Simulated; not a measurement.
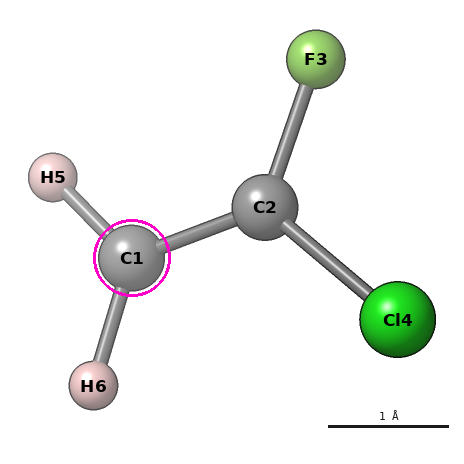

Simulated data, not a measurement (program: the program).

Orthographic view. Depth is shown by fading: the farther an atom, the more it takes the colour of the background. Geometry: atoms displaced at random (about 0.02 Å) from a stationary point of PBE0-D4.

### Name the neighbours of the circled atom.

The circled atom is C1; it is bonded to C2, H5, H6.

### Which atom is farthest from the viewer?

H5, 0.9 Å behind the mean position.

### Which atom is nearest the viewer?

Cl4, 1.1 Å in front of the mean position.

### Which two atoms are farthest apart in space?

Cl4 and H5, 3.71 Å.

The PBE-D4/def2-TZVPP run behind this (6 atoms in its input) took 2.9 s on 2 threads (processor not recorded). The program was a development build.
